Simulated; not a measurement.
# Geometry relaxation of CmBrN (part 1 of 3)

System: CmBrN (P4/nmm, 6 atoms in the cell).
Method: DFT PBEsol+U, scalar-relativistic, plane waves, PAW, Ueff = 3 eV on Cm f, spin-polarised.

The structure was built on a prototype by a generator; it need not be a known phase. It belongs to a series of runs on one base structure; here: volume 22.756 Å³/atom. Figures and captions count atoms from 1; the log counts them from 0 in places.

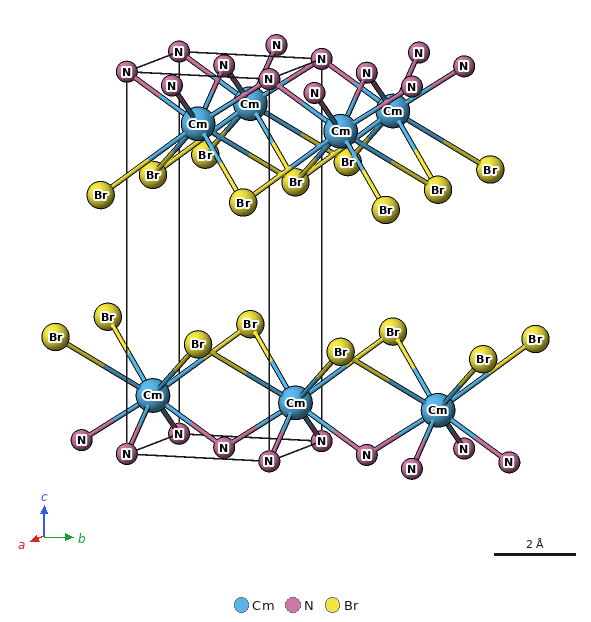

*The structure as given in the input (ball-and-stick view of the cell of the calculation, repeated 1 × 2 × 1, seen slightly off an axis; bonded neighbours outside the cell are drawn too).*

### Summary

- outcome: converged
- space group (tolerance 0.01 Å): P4/nmm (129)
- electrons treated: 60
- free energy: −38224.1609 eV
- Fermi energy: 7.731 eV
- gap on the k-point mesh: none (metallic)
- net moment of the cell: 12.00 μB
- integrated absolute moment: 15.00 μB
- pressure: −0.38 GPa
- final volume: 136.53 Å³
- largest force (length of the vector) at the end: 0.004 eV/Å
- final cell: a = 3.842 Å, b = 3.842 Å, c = 9.251 Å, α = 90.00°, β = 90.00°, γ = 90.00°
- hardware: 4 threads of Arm Neoverse V1, 24 GiB of memory available, shared host
- wall time: 33 s (CPU time 2.1 min)
- peak memory: 0.68 GiB

### Notes

The electronic state found may not be the lowest one. DFT+U on an f shell has many self-consistent states, and spin–orbit coupling is left out here.

### Input
```yaml
crystal:
  lattice:
    - [3.7724596737, 0.0, 0.0]
    - [0.0, 3.7724596737, 0.0]
    - [0.0, 0.0, 9.5938039233]
  atoms:
    - { symbol: Cm, position: [0.5, 0.0, 0.1265798081], spin: 6.71 }
    - { symbol: Cm, position: [0.0, 0.5, 0.8734201919], spin: 6.71 }
    - { symbol: "N", position: [0.0, 0.0, 0.0] }
    - { symbol: "N", position: [0.5, 0.5, 0.0] }
    - { symbol: Br, position: [0.5, 0.0, 0.7036601477] }
    - { symbol: Br, position: [0.0, 0.5, 0.2963398523] }
basis:
  ecutwfc: 420
  ecutrho_ratio: 4
kpoints:
  mp_grid: { grid: [4, 4, 4] }
hamiltonian:
  xc: pbesol
  hubbard:
    sites:
      - { species: Cm, l: f, u_eff: 3.0, starting_ns: start.occupation_matrices }
    ns_hold: { iters: 6 }
scf:
  occupations: { method: gaussian, width: 0.05 }
  lower_state_search: "off"
output:
  forces: true
  stress: true
  eigenvalues: true
  populations: true
magnetization:
  spin_polarized: true
relax:
  f_tol: 0.04
  max_steps: 40
  cell: { stress_tol: 0.4, fix: [volume] }
```

Run as:
```bash
dft run input.yaml --threads 4 --pin off --max-ram 6144MiB --backend cpu --events-out ev --progress --plain --runs-dir out
```

### What the program printed
```
Cm: projections on atomic orbitals take those of the free atom [Xe 4f14 5d10] 5f7 6s2 6p6 6d1 7s2, of charge +0.00 (hamiltonian.pseudopotentials.projection_atoms); the dataset's partial waves leave at most 1.5e-4 of an orbital's norm unspanned inside its sphere
N: projections on atomic orbitals take those of the free atom [He] 2s2 2p3, of charge +0.00 (hamiltonian.pseudopotentials.projection_atoms); the dataset's partial waves leave at most 9.3e-9 of an orbital's norm unspanned inside its sphere
Br: projections on atomic orbitals take those of the free atom [Ar 3d10] 4s2 4p5, of charge +0.00 (hamiltonian.pseudopotentials.projection_atoms); the dataset's partial waves leave at most 2.8e-6 of an orbital's norm unspanned inside its sphere
hamiltonian.hubbard.sites[].starting_ns: atoms 0, 1 take their starting occupation matrices from start.occupation_matrices, whose run converged (SHA-256 )
Engine: dft, aarch64-unknown-linux-gnu
Pseudopotentials: kind: paw
Pseudopotential: Cm, paw, valence charge 18, recommended cutoff 420 eV (normal), Cm.paw
Pseudopotential: N, paw, valence charge 5, recommended cutoff 420 eV (normal), N.paw
Pseudopotential: Br, paw, valence charge 7, recommended cutoff 420 eV (normal), Br.paw
Functional definition: PBEsol
  exchange = pbesol_x
  correlation = pbesol_c
Crystal: 6 atoms, lattice volume = 136.534 Å³
Basis set: ecut = 420 eV, 2665 PW (Γ), exchange–correlation on 54×54×144 points (8 copies of the dense FFT grid, shifted against one another)
Bands: 45, of which v1, the nominal top of the filled ones, is band 30 counted from 1 (29 counted from 0)
Symmetry: 16 space group operations
Space group: P4/nmm (ITA 129), of the structure as read, at distance tolerance 5.1e-5 Å
Magnetic group: BNS 129.411 (UNI 1071), of the structure as read, at distance tolerance 5.1e-5 Å
k-points: 18 of 64
Non-local potential: Cm, projectors of the file, l = 0: 3, l = 1: 2, l = 2: 2, l = 3: 3
Non-local potential: N, projectors of the file, l = 0: 2, l = 1: 2, l = 2: 1
Non-local potential: Br, projectors of the file, l = 0: 2, l = 1: 2, l = 2: 2
PAW form: soft (Blöchl's): semilocal exchange-correlation on the pseudo side does not see the compensation charge
PAW frozen core: Cm, regenerated for the run's functional, and the local potential with it (the file was generated under x = pbe(κ = 0.804, μ = 0.2195149727645171), c = pbe(β = 0.06672455060314922))
PAW frozen core: N, regenerated for the run's functional, and the local potential with it (the file was generated under x = pbe(κ = 0.804, μ = 0.2195149727645171), c = pbe(β = 0.06672455060314922))
PAW frozen core: Br, regenerated for the run's functional, and the local potential with it (the file was generated under x = pbe(κ = 0.804, μ = 0.2195149727645171), c = pbe(β = 0.06672455060314922))
PAW one-centre angular grid: Cm, 590 points (default); XC on 64 Gauss nodes
PAW one-centre angular grid: N, 110 points (default); XC on 64 Gauss nodes
PAW one-centre angular grid: Br, 110 points (default); XC on 64 Gauss nodes
Initial density: superposition of atomic densities (chi_scale 0.1, normalization cell, long waves kept (reshape's long-wave potential 0.84 eV rms))
Starting moments: Σ|m| = 13.42 μB on 2 of 6 sites
Initial wavefunctions: pseudopotential atomic-orbital guess
Functional: x = pbesol(κ = 0.804, μ = 0.12345679012345678), c = pbesol(β = 0.046)
SCF iter   1: F=—  HF=-38241.493848 eV  |F-HF|=—  |Δ(HF+E_count)|=         —  Δρ=1.58e-1 (↑1.47e-1 ↓1.58e-1)  dr2=4.31e2  dr2_m=2.23e0  M=8.552 μB ∫|m|=8.722 μB  β_m=0.30  ethr=3.10e-3  ⟨swp⟩=7.3  Hψ=7038  notcnv=0  defer=1
preconditioner: auto → Kerker (q_TF=auto, 2.379 Å⁻¹)  [metal: Δε(μ)=0.007 eV  Ē_g=12.071 eV  σ=0.050 eV  W_gap=0.08  n_scr=30 (ndim 8)  ℏωp=23.8 eV  f_vac=0.142  D(μ)=22.58/eV (n_scr^D=396)]
spin=Collinear: Kerker preconditioning applied to the charge; magnetization (m = ρ↑ − ρ↓) channel mixes plain (no charge-response kernel on spin).
SCF iter   2: F=—  HF=-38228.479490 eV  |F-HF|=—  |Δ(HF+E_count)|=    1.30e1  Δρ=1.46e-1 (↑3.47e-2 ↓1.46e-1)  dr2=3.85e1  dr2_m=8.83e0  M=12.000 μB ∫|m|=13.569 μB  β_m=1.00  ethr=3.10e-3  ⟨swp⟩=4.3  Hψ=4516  notcnv=0  defer=205
SCF iter   3: F=—  HF=-38221.680589 eV  |F-HF|=—  |Δ(HF+E_count)|=    6.80e0  Δρ=4.67e-2 (↑2.17e-2 ↓4.67e-2)  dr2=1.98e1  dr2_m=8.21e-1  M=12.075 μB ∫|m|=14.634 μB  β_m=1.00  ethr=3.10e-3  ⟨swp⟩=3.3  Hψ=3883  notcnv=0  defer=156
SCF iter   4: F=—  HF=-38221.862360 eV  |F-HF|=—  |Δ(HF+E_count)|=   1.82e-1  Δρ=2.85e-2 (↑2.85e-2 ↓1.44e-2)  dr2=5.46e0  dr2_m=1.59e-1  M=12.000 μB ∫|m|=14.506 μB  β_m=0.30  ethr=3.10e-3  ⟨swp⟩=2.9  Hψ=3651  notcnv=0  defer=156
Mixer restart at iter 4: flushing history
spin-set hold released at iteration 4 (site moments contracting): the magnetisation degrees of freedom join the quasi-Newton model from the next iteration; the mixer history was flushed
SCF iter   5: F=—  HF=-38223.187273 eV  |F-HF|=—  |Δ(HF+E_count)|=    1.32e0  Δρ=1.56e-2 (↑1.56e-2 ↓1.00e-2)  dr2=3.90e0  dr2_m=9.30e-2  M=12.000 μB ∫|m|=14.601 μB  β_m=0.56  ethr=3.10e-3  ⟨swp⟩=2.0  Hψ=2401  notcnv=0  defer=156
SCF iter   6: F=—  HF=-38224.487787 eV  |F-HF|=—  |Δ(HF+E_count)|=    1.30e0  Δρ=1.02e-2 (↑1.02e-2 ↓5.59e-3)  dr2=2.16e0  dr2_m=2.27e-2  M=12.000 μB ∫|m|=14.761 μB  β_m=0.61  ethr=3.10e-3  ⟨swp⟩=2.3  Hψ=2631  notcnv=0  defer=156
SCF iter   7: F=—  HF=-38224.274819 eV  |F-HF|=—  |Δ(HF+E_count)|=   2.13e-1  Δρ=3.89e-3 (↑3.82e-3 ↓3.89e-3)  dr2=1.14e0  dr2_m=1.86e-3  M=12.000 μB ∫|m|=14.812 μB  β_m=0.61  ethr=3.10e-3  ⟨swp⟩=2.8  Hψ=2265  notcnv=0  defer=160
Mixer restart at iter 7: flushing history
SCF iter   8: F=—  HF=-38224.054367 eV  |F-HF|=—  |Δ(HF+E_count)|=         —  Δρ=3.36e-3 (↑3.36e-3 ↓1.63e-3)  dr2=1.19e-1  dr2_m=3.42e-3  M=12.000 μB ∫|m|=14.840 μB  β_m=0.61  ethr=1.90e-3  ⟨swp⟩=2.7  Hψ=2282  notcnv=0  defer=165
SCF iter   9: F=—  HF=-38224.061430 eV  |F-HF|=—  |Δ(HF+E_count)|=   7.06e-3  Δρ=1.59e-3 (↑1.35e-3 ↓1.59e-3)  dr2=7.27e-2  dr2_m=8.45e-4  M=12.000 μB ∫|m|=14.837 μB  β_m=0.80  ethr=1.98e-4  ⟨swp⟩=2.5  Hψ=2623  notcnv=0  defer=150
SCF iter  10: F=—  HF=-38224.068688 eV  |F-HF|=—  |Δ(HF+E_count)|=   7.26e-3  Δρ=1.74e-3 (↑1.74e-3 ↓1.09e-3)  dr2=5.37e-2  dr2_m=2.57e-4  M=12.000 μB ∫|m|=14.814 μB  β_m=0.75  ethr=1.21e-4  ⟨swp⟩=2.3  Hψ=2294  notcnv=0  defer=150
SCF iter  11: F=—  HF=-38224.070853 eV  |F-HF|=—  |Δ(HF+E_count)|=   2.16e-3  Δρ=6.64e-4 (↑6.64e-4 ↓6.03e-4)  dr2=1.46e-2  dr2_m=2.35e-4  M=12.000 μB ∫|m|=14.813 μB  β_m=0.88  ethr=8.95e-5  ⟨swp⟩=2.1  Hψ=2257  notcnv=0  defer=150
SCF iter  12: F=—  HF=-38224.070176 eV  |F-HF|=—  |Δ(HF+E_count)|=   6.77e-4  Δρ=4.19e-4 (↑4.19e-4 ↓1.86e-4)  dr2=7.23e-4  dr2_m=5.24e-5  M=12.000 μB ∫|m|=14.810 μB  β_m=0.89  ethr=2.44e-5  ⟨swp⟩=2.0  Hψ=2387  notcnv=0  defer=150
SCF iter  13: F=—  HF=-38224.070062 eV  |F-HF|=—  |Δ(HF+E_count)|=   1.13e-4  Δρ=1.32e-4 (↑7.92e-5 ↓1.32e-4)  dr2=1.40e-4  dr2_m=3.15e-6  M=12.000 μB ∫|m|=14.814 μB  β_m=0.92  ethr=1.20e-6  ⟨swp⟩=2.2  Hψ=2316  notcnv=0  defer=150
SCF iter  14: F=—  HF=-38224.070151 eV  |F-HF|=—  |Δ(HF+E_count)|=   8.86e-5  Δρ=8.06e-5 (↑8.06e-5 ↓4.46e-5)  dr2=3.52e-5  dr2_m=6.61e-7  M=12.000 μB ∫|m|=14.814 μB  β_m=0.96  ethr=2.34e-7  ⟨swp⟩=2.0  Hψ=2090  notcnv=0  defer=150
SCF iter  15: F=—  HF=-38224.070161 eV  |F-HF|=—  |Δ(HF+E_count)|=   9.88e-6  Δρ=3.60e-5 (↑3.60e-5 ↓1.39e-5)  dr2=3.79e-6  dr2_m=3.11e-7  M=12.000 μB ∫|m|=14.815 μB  β_m=0.98  ethr=5.87e-8  ⟨swp⟩=2.4  Hψ=2487  notcnv=0  defer=150
SCF iter  16: F=—  HF=-38224.070161 eV  |F-HF|=—  |Δ(HF+E_count)|=   4.04e-7  Δρ=6.00e-6 (↑5.56e-6 ↓6.00e-6)  dr2=5.33e-7  dr2_m=3.59e-9  M=12.000 μB ∫|m|=14.815 μB  β_m=0.99  ethr=6.31e-9  ⟨swp⟩=2.7  Hψ=2677  notcnv=0  defer=150
iter 17 did not close the SCF: its close was put off until two iterations running show no level that it waits for move by more than its bar (scf_convergence_deferred on its scf_iter line)
SCF iter  17: F=-38224.070161 eV  HF=-38224.070161 eV  |F-HF|=4.88e-8  |Δ(HF+E_count)|=   1.74e-7  Δρ=3.38e-6 (↑3.38e-6 ↓1.44e-6)  dr2=3.62e-8  dr2_m=2.13e-9  M=12.000 μB ∫|m|=14.815 μB  β_m=1.00  ethr=1.67e-10  ⟨swp⟩=12.3  Hψ=9401  notcnv=0
iter 18 did not close the SCF: its close was put off until two iterations running show no level that it waits for move by more than its bar (scf_convergence_deferred on its scf_iter line)
SCF iter  18: F=-38224.070161 eV  HF=-38224.070161 eV  |F-HF|=1.45e-9  |Δ(HF+E_count)|=   6.27e-8  Δρ=1.25e-6 (↑1.25e-6 ↓9.44e-7)  dr2=7.81e-9  dr2_m=1.39e-10  M=12.000 μB ∫|m|=14.815 μB  β_m=0.97  ethr=6.03e-11  ⟨swp⟩=2.5  Hψ=5167  notcnv=0
SCF iter  19: F=-38224.070161 eV  HF=-38224.070161 eV  |F-HF|=5.97e-10  |Δ(HF+E_count)|=   6.17e-9  Δρ=6.29e-7 (↑6.29e-7 ↓3.12e-7)  dr2=1.50e-9  dr2_m=4.47e-11  M=12.000 μB ∫|m|=14.815 μB  ethr=1.30e-11  ⟨swp⟩=2.1  Hψ=4391  notcnv=0
SCF 1 converged in 19 iterations: F = -38224.070161 eV  dr2 = 1.50e-9
  greatest PAW one-centre occupation: 0.995 electrons in one spin orbital (limit 2), on the Cm atom at site 1 (counted from 0), in its partial waves of l = 0
relax step   1: F+E_penalty+E_count = -38224.07016125 eV  Δ(F+E_penalty+E_count) = +0.000e0 eV  max|allowed force component| = 5.423e-1 eV/Å  Δτ_max = 0.0000 Å  P = +3.783 GPa  Ω = 136.534 Å³  fix = [volume]  reactions: volume +3.783 GPa  (19 SCF iters, dr2 threshold 1.00e-7 eV, accepted)
Basis set: ecut = 420 eV, 2663 PW (Γ), exchange–correlation on 54×54×144 points (8 copies of the dense FFT grid, shifted against one another)
Initial density: handed on by an earlier stage of this run
Starting moments: Σ|m| = 13.42 μB on 2 of 6 sites; this step starts from the density that it was given
Initial wavefunctions: those handed on with the density
iter 1 solved again at ethr=3.65e-4 eV; its pass at ethr=3.10e-3 eV (dr2=2.19e-1 eV) is discarded
```
